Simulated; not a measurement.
# Run report: CH₆BF₂NO, geometry relaxation (part 1 of 2)

CH₆BF₂NO, computed with RKS BHLYP/def2-SVP.

It belongs to a series of runs on one base structure; here: end point A relaxed. Figures and captions count atoms from 1; the log counts them from 0 in places.

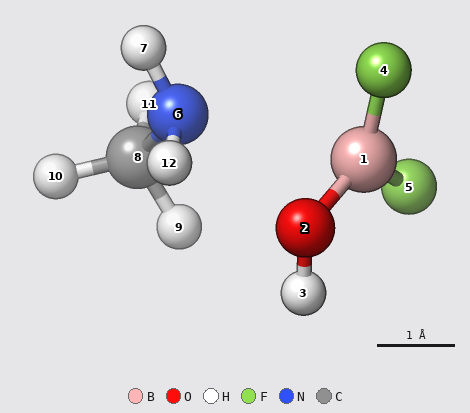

*The structure as given in the input (ball-and-stick view, seen at a tilt; atoms are numbered from 1 in the order of the input).*

Bond lengths as drawn: B–F 1.31 to 1.32 Å, B–O 1.37 Å, C–H 1.09 to 1.10 Å, C–N 1.44 Å, H–N 1.01 to 1.03 Å and H–O 0.95 Å.

## Summary

```json
{"quantity": "outcome", "value": "converged"}
{"quantity": "total energy", "value": "−10774.3010 eV"}
{"quantity": "mean-field energy", "value": "−10774.3010 eV"}
{"quantity": "largest force (length of the vector) at the end", "value": "0.025 eV/Å"}
{"quantity": "hardware", "value": "4 threads of AMD EPYC (Zen 5), 32 GiB of memory available, shared host"}
{"quantity": "wall time", "value": "19 s (CPU time 69 s)"}
{"quantity": "peak memory", "value": "0.27 GiB"}
```

## Input file
```yaml
crystal:
  periodic: [false, false, false]
  atoms:
    - { symbol: B, position_ang: [0.230071, -0.565815, 0.190737] }
    - { symbol: O, position_ang: [-0.493323, -0.510242, 1.35694] }
    - { symbol: H, position_ang: [-1.430555, -0.443309, 1.188263] }
    - { symbol: F, position_ang: [1.512883, -0.809003, 0.240555] }
    - { symbol: F, position_ang: [-0.376691, -0.525867, -0.978522] }
    - { symbol: "N", position_ang: [0.318738, 2.144009, 0.592513] }
    - { symbol: H, position_ang: [1.188412, 2.57116, 0.877323] }
    - { symbol: C, position_ang: [-0.59077, 3.110989, 0.0229] }
    - { symbol: H, position_ang: [-1.495973, 2.608702, -0.329333] }
    - { symbol: H, position_ang: [-0.902446, 3.919752, 0.699932] }
    - { symbol: H, position_ang: [-0.129945, 3.579623, -0.851186] }
    - { symbol: H, position_ang: [-0.078402, 1.6675, 1.415977] }
basis:
  gaussian: { orbitals: def2-SVP }
hamiltonian:
  xc: { name: BHLYP }
relax:
  f_tol: 0.03
  max_steps: 50
```

Launched with:
```bash
dft run input.yaml --threads 4 --pin off --max-ram 5120MiB --backend cpu --events-out ev --progress --plain --runs-dir out
```

## Output
```
The last accepted step is kept in [file] (removed where the run ends without a failure and the disk answers)
Engine: dft, x86_64-unknown-linux-gnu
Functional definition: BHLYP
  parameter a = 0.5
  exchange = (1 - a)*b88_x + a*exact_x
  correlation = lyp_c
1237 factors; integrals over basis functions are off by at most 3.5e-4 eV
mean field evaluation 1: about -10766.9255 eV, gradient 6.0e1 eV
mean field evaluation 2: about -10767.5583 eV, gradient 5.8e1 eV
mean field evaluation 4: about -10773.4318 eV, gradient 1.6e0 eV
mean field evaluation 8: about -10773.5787 eV, gradient 2.7e-1 eV
mean field evaluation 16: about -10773.5789 eV, gradient 7.0e-5 eV
mean field -10773.57887756 eV, -395.9217211564 hartree, gradient 7.0e-5 eV, S^2 0.000000; 0 other end points of the search recorded, 0 dependent functions left out
the calculation of the forces begins
reference -10773.57904127 eV, -395.9217271727 hartree; 25, 25 occupied and 89, 89 virtual orbitals, 1237 factors
relax step   1: F+E_penalty+E_count = -10773.57887756 eV  Δ(F+E_penalty+E_count) = +0.000e0 eV  max|allowed force component| = 9.600e-1 eV/Å  Δτ_max = 0.0000 Å  (27 SCF iters, accepted)
these checks for a lower state are left out or cut short: starts, cluster_reference, orbital_swaps, neighbouring_geometries, increment
1237 factors; integrals over basis functions are off by at most 3.6e-4 eV
mean field -10773.66908829 eV, -395.9250363393 hartree, gradient 2.4e-5 eV, S^2 0.000000; 0 other end points of the search recorded, 0 dependent functions left out
[... from here on the field's lines of each further geometry are left out, up to the last ...]
relax step   2: F+E_penalty+E_count = -10773.66908829 eV  Δ(F+E_penalty+E_count) = -9.021e-2 eV  max|allowed force component| = 9.071e-1 eV/Å  Δτ_max = 0.1936 Å  (29 SCF iters, accepted)
relax step   3: F+E_penalty+E_count = -10773.75709759 eV  Δ(F+E_penalty+E_count) = -8.801e-2 eV  max|allowed force component| = 9.860e-1 eV/Å  Δτ_max = 0.1995 Å  (29 SCF iters, accepted)
relax step   4: F+E_penalty+E_count = -10773.89398014 eV  Δ(F+E_penalty+E_count) = -1.369e-1 eV  max|allowed force component| = 9.678e-1 eV/Å  Δτ_max = 0.1944 Å  (29 SCF iters, accepted)
relax step   5: F+E_penalty+E_count = -10774.08687655 eV  Δ(F+E_penalty+E_count) = -1.929e-1 eV  max|allowed force component| = 8.019e-1 eV/Å  Δτ_max = 0.1954 Å  (29 SCF iters, accepted)
relax step   6: F+E_penalty+E_count = -10774.08858875 eV  Δ(F+E_penalty+E_count) = -1.712e-3 eV  max|allowed force component| = 1.604e0 eV/Å  Δτ_max = 0.1937 Å  (29 SCF iters, accepted)
relax step   7: F+E_penalty+E_count = -10774.00319352 eV  Δ(F+E_penalty+E_count) = +8.540e-2 eV  max|allowed force component| = 2.782e0 eV/Å  Δτ_max = 0.2000 Å  (35 SCF iters, rejected (line search))
relax step   8: F+E_penalty+E_count = -10774.18407995 eV  Δ(F+E_penalty+E_count) = -9.549e-2 eV  max|allowed force component| = 3.885e-1 eV/Å  Δτ_max = 0.0977 Å  (30 SCF iters, accepted)
relax step   9: F+E_penalty+E_count = -10774.20497126 eV  Δ(F+E_penalty+E_count) = -2.089e-2 eV  max|allowed force component| = 2.289e-1 eV/Å  Δτ_max = 0.1000 Å  (30 SCF iters, accepted)
relax step  10: F+E_penalty+E_count = -10774.19180847 eV  Δ(F+E_penalty+E_count) = +1.316e-2 eV  max|allowed force component| = 1.432e0 eV/Å  Δτ_max = 0.1487 Å  (31 SCF iters, rejected (line search))
relax step  11: F+E_penalty+E_count = -10774.22553051 eV  Δ(F+E_penalty+E_count) = -2.056e-2 eV  max|allowed force component| = 1.682e-1 eV/Å  Δτ_max = 0.0743 Å  (30 SCF iters, accepted)
relax step  12: F+E_penalty+E_count = -10774.23958501 eV  Δ(F+E_penalty+E_count) = -1.405e-2 eV  max|allowed force component| = 4.589e-1 eV/Å  Δτ_max = 0.0735 Å  (30 SCF iters, accepted)
relax step  13: F+E_penalty+E_count = -10774.26206084 eV  Δ(F+E_penalty+E_count) = -2.248e-2 eV  max|allowed force component| = 2.773e-1 eV/Å  Δτ_max = 0.1125 Å  (29 SCF iters, accepted)
relax step  14: F+E_penalty+E_count = -10774.27674116 eV  Δ(F+E_penalty+E_count) = -1.468e-2 eV  max|allowed force component| = 1.919e-1 eV/Å  Δτ_max = 0.1020 Å  (29 SCF iters, accepted)
relax step  15: F+E_penalty+E_count = -10774.28510593 eV  Δ(F+E_penalty+E_count) = -8.365e-3 eV  max|allowed force component| = 5.009e-1 eV/Å  Δτ_max = 0.1154 Å  (29 SCF iters, accepted)
relax step  16: F+E_penalty+E_count = -10774.29270184 eV  Δ(F+E_penalty+E_count) = -7.596e-3 eV  max|allowed force component| = 3.305e-1 eV/Å  Δτ_max = 0.0766 Å  (30 SCF iters, accepted)
relax step  17: F+E_penalty+E_count = -10774.29678558 eV  Δ(F+E_penalty+E_count) = -4.084e-3 eV  max|allowed force component| = 1.429e-1 eV/Å  Δτ_max = 0.0116 Å  (32 SCF iters, accepted)
relax step  18: F+E_penalty+E_count = -10774.29838385 eV  Δ(F+E_penalty+E_count) = -1.598e-3 eV  max|allowed force component| = 8.032e-2 eV/Å  Δτ_max = 0.0283 Å  (31 SCF iters, accepted)
relax step  19: F+E_penalty+E_count = -10774.30008447 eV  Δ(F+E_penalty+E_count) = -1.701e-3 eV  max|allowed force component| = 3.760e-2 eV/Å  Δτ_max = 0.0344 Å  (30 SCF iters, accepted)
relax step  20: F+E_penalty+E_count = -10774.30073118 eV  Δ(F+E_penalty+E_count) = -6.467e-4 eV  max|allowed force component| = 4.838e-2 eV/Å  Δτ_max = 0.0347 Å  (30 SCF iters, accepted)
the calculation of the forces begins
reference -10774.30101807 eV, -395.9482593306 hartree; 25, 25 occupied and 89, 89 virtual orbitals, 1237 factors
relax step  21: F+E_penalty+E_count = -10774.30086385 eV  Δ(F+E_penalty+E_count) = -1.327e-4 eV  max|allowed force component| = 2.300e-2 eV/Å  Δτ_max = 0.0148 Å  (31 SCF iters, accepted)
1237 factors; integrals over basis functions are off by at most 6.1e-4 eV
mean field evaluation 160: about -10774.3009 eV, gradient 1.9e-5 eV
```

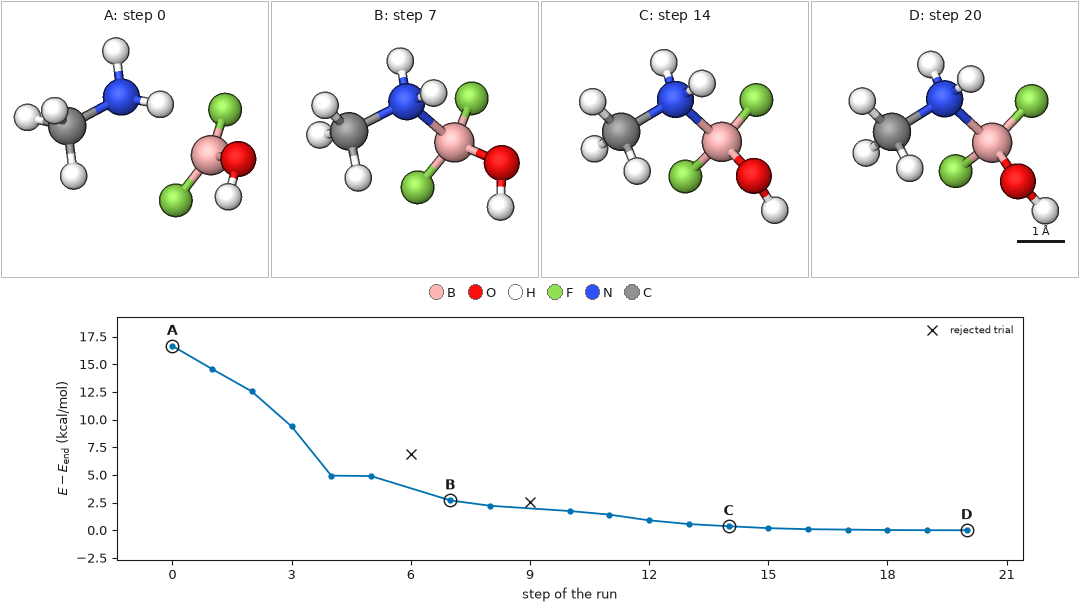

*Frames of the relaxation (ball-and-stick view, seen at a tilt) above the curves, on which the letters mark them (the first geometry is step 0 here and step 1 in the log).*

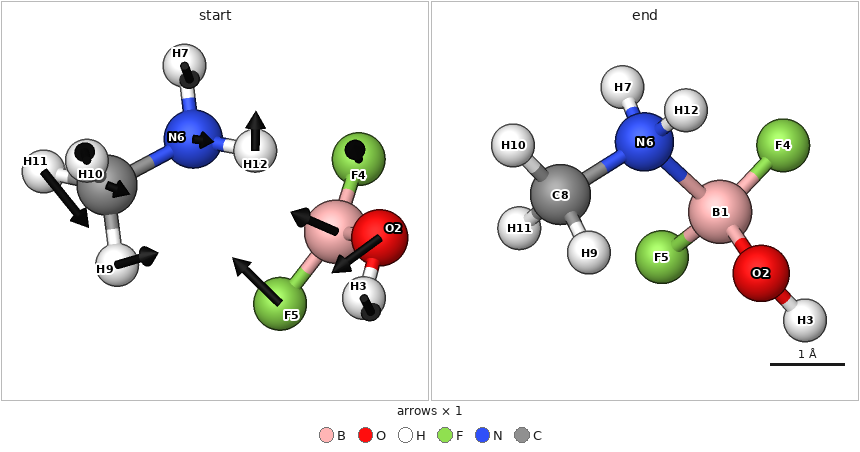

*Before (left) and after (right) the relaxation, at one scale (ball-and-stick view, seen at a tilt). The black arrows give the displacements, at true length.*

Over 20 geometry steps the energy falls by 16.6 kcal/mol. Largest force component: 0.96 eV/Å at the start, 0.023 eV/Å at the end. The line search rejected the trial steps at points 6, 9 (counted from 0) and went back. The largest move after the best rigid fit is that of H11, 1.02 Å. By element the largest moves are H 1.02 Å, F 0.91 Å, O 0.86 Å, B 0.85 Å, C 0.35 Å, N 0.30 Å. Distances before and after: B1–N6 2.741 → 1.646 Å, B1–F4 1.307 → 1.378 Å, B1–F5 1.318 → 1.377 Å, B1–O2 1.373 → 1.401 Å. New bonds form: B1–N6 (2.74 → 1.65 Å). Among the angles that change: F4–B1–F5 119.4° → 111.1°, O2–B1–F5 120.6° → 116.0°, N6–C8–H10 115.3° → 111.5°. (Atoms are counted from 1 in the order of the input.)

```
mean field -10774.30086385 eV, -395.9482536631 hartree, gradient 1.9e-5 eV, S^2 0.000000; 1 other end points of the search recorded, 0 dependent functions left out
the calculation of the forces begins
reference -10774.30101807 eV, -395.9482593306 hartree; 25, 25 occupied and 89, 89 virtual orbitals, 1237 factors
Total energy: -10774.30101807 eV, -395.9482593306 hartree
Atom 0 at     0.139592     0.278520     0.301130 Å, force     0.001280     0.007624     0.001129 eV/Å
Atom 1 at    -1.065825    -0.054517     0.932635 Å, force    -0.006890    -0.021821    -0.004264 eV/Å
Atom 2 at    -1.324617    -0.953604     0.750288 Å, force     0.008632     0.023003     0.002235 eV/Å
Atom 3 at     1.273171    -0.324182     0.800671 Å, force    -0.006144     0.004888    -0.002448 eV/Å
Atom 4 at     0.128907     0.248251    -1.075982 Å, force     0.000269    -0.000080     0.007011 eV/Å
Atom 5 at     0.345078     1.865152     0.689576 Å, force     0.003784    -0.005807     0.002704 eV/Å
Atom 6 at     1.288366     2.114210     0.412350 Å, force    -0.004948    -0.001009    -0.000236 eV/Å
Atom 7 at    -0.647417     2.763084     0.093926 Å, force     0.001490    -0.003662    -0.001261 eV/Å
Atom 8 at    -1.634010     2.436373     0.418603 Å, force     0.003216    -0.000497    -0.001422 eV/Å
Atom 9 at    -0.478131     3.800236     0.389269 Å, force    -0.000663    -0.002337    -0.000683 eV/Å
Atom 10 at    -0.588544     2.667691    -0.989020 Å, force    -0.000630     0.001001     0.004511 eV/Å
Atom 11 at     0.315430     1.906285     1.702653 Å, force     0.000603    -0.001304    -0.007274 eV/Å
Dipole moment:    -0.082331     0.929449     0.262809 e Å
```

## Trajectory as extended XYZ (Å, eV, eV/Å), 21 frames, from step=1 to step=21
```
12
Properties=species:S:1:pos:R:3:forces:R:3 step=1 energy=-10773.57888
B     0.2301   -0.5658    0.1907   -0.7118   0.3011   0.9212
O    -0.4933   -0.5102    1.3569    0.5511  -0.3019  -0.9600
H    -1.4306   -0.4433    1.1883   -0.0004   0.0082   0.0067
F     1.5129   -0.8090    0.2406    0.0444   0.0573   0.0163
F    -0.3767   -0.5259   -0.9785    0.0417  -0.0332   0.0384
N     0.3187    2.1440    0.5925   -0.3241  -0.6234   0.6699
H     1.1884    2.5712    0.8773   -0.0088  -0.0248   0.0106
C    -0.5908    3.1110    0.0229    0.0057   0.0456  -0.0539
H    -1.4960    2.6087   -0.3293    0.0041  -0.0155   0.0013
H    -0.9024    3.9198    0.6999    0.0132  -0.0161   0.0338
H    -0.1299    3.5796   -0.8512   -0.0136  -0.0233  -0.0045
H    -0.0784    1.6675    1.4160    0.3985   0.6260  -0.6799
12
Properties=species:S:1:pos:R:3:forces:R:3 step=2 energy=-10773.66909
B     0.2087   -0.4419    0.1972   -0.6318  -0.0525   0.9071
O    -0.5464   -0.5881    1.3346    0.4925   0.1060  -0.8320
H    -1.4833   -0.5651    1.1466    0.1024  -0.0087   0.0124
F     1.5051   -0.6166    0.2609    0.0902   0.0854   0.0523
F    -0.3741   -0.3988   -0.9840   -0.0410   0.1041  -0.1348
N     0.3162    2.0974    0.6296   -0.0718  -0.3673   0.6211
H     1.2249    2.5087    0.8183   -0.1693  -0.1700  -0.0398
C    -0.5745    3.0585    0.0180   -0.1433   0.1328  -0.1438
H    -1.5151    2.5652   -0.2564    0.0986   0.0726   0.0256
H    -0.8250    3.9301    0.6488    0.0677  -0.1528  -0.0904
H    -0.1321    3.4401   -0.9120   -0.0690  -0.0985   0.1572
H    -0.0524    1.7580    1.5246    0.2747   0.3489  -0.5349
12
Properties=species:S:1:pos:R:3:forces:R:3 step=3 energy=-10773.75710
B     0.2070   -0.3049    0.2039   -0.6387   0.5766   0.9860
O    -0.5594   -0.5690    1.3169    0.4210  -0.0658  -0.7791
H    -1.4952   -0.5765    1.1180    0.1941  -0.0221  -0.0007
F     1.5143   -0.4180    0.2774    0.1424  -0.2189   0.0606
F    -0.3590   -0.2234   -0.9862   -0.1096  -0.1030  -0.2600
N     0.2746    1.9951    0.6625    0.0923   0.0948   0.2796
H     1.2235    2.3483    0.7625   -0.2327  -0.2121  -0.0067
C    -0.5687    2.9818    0.0163   -0.2202   0.2199  -0.2596
H    -1.5529    2.5363   -0.1977    0.2350   0.1491   0.0382
H    -0.7371    3.9084    0.6056    0.1071  -0.3689  -0.1982
H    -0.1286    3.2773   -0.9511   -0.1559  -0.1462   0.3202
H    -0.0664    1.7919    1.5980    0.1653   0.0966  -0.1802
12
Properties=species:S:1:pos:R:3:forces:R:3 step=4 energy=-10773.89398
B     0.2029   -0.1120    0.2276   -0.7044   0.0786   0.9678
O    -0.5598   -0.5736    1.2921    0.2636   0.3132  -0.4914
H    -1.4924   -0.6074    1.0827    0.2249  -0.0349  -0.0196
F     1.5099   -0.3198    0.2899    0.3594   0.0453   0.0660
F    -0.3537   -0.0919   -0.9793   -0.1829   0.2066  -0.4470
N     0.2425    1.9263    0.6950    0.1812  -0.1252   0.2146
H     1.2172    2.2228    0.7209   -0.2794  -0.2155   0.0608
C    -0.5669    2.9225    0.0117   -0.3335   0.2917  -0.4036
H    -1.5796    2.5190   -0.1565    0.3376   0.1526   0.0411
H    -0.6701    3.8852    0.5616    0.1401  -0.5440  -0.2112
H    -0.1309    3.1463   -0.9779   -0.1926  -0.1600   0.3839
H    -0.0670    1.8299    1.6585    0.1860  -0.0083  -0.1612
12
Properties=species:S:1:pos:R:3:forces:R:3 step=5 energy=-10774.08688
B     0.1860    0.0802    0.2584   -0.5533   0.5141   0.8019
O    -0.5617   -0.5069    1.2864   -0.0181   0.0993  -0.2963
H    -1.4860   -0.5973    1.0598    0.2424  -0.0583  -0.0265
F     1.5056   -0.1719    0.3092    0.4280  -0.2565  -0.0779
F    -0.3692    0.0902   -0.9702   -0.1482  -0.0267  -0.4312
N     0.2252    1.8311    0.7070    0.1006   0.2032   0.2465
H     1.2089    2.0889    0.6944   -0.1528  -0.1162   0.0691
C    -0.5629    2.8354   -0.0011   -0.3167   0.2963  -0.2872
H    -1.5890    2.4713   -0.1453    0.2651   0.0310   0.0359
H    -0.6162    3.8016    0.5368    0.1209  -0.4473  -0.1286
H    -0.1313    3.0261   -0.9923   -0.1065  -0.1775   0.2286
H    -0.0576    1.7988    1.6832    0.1386  -0.0614  -0.1344
```
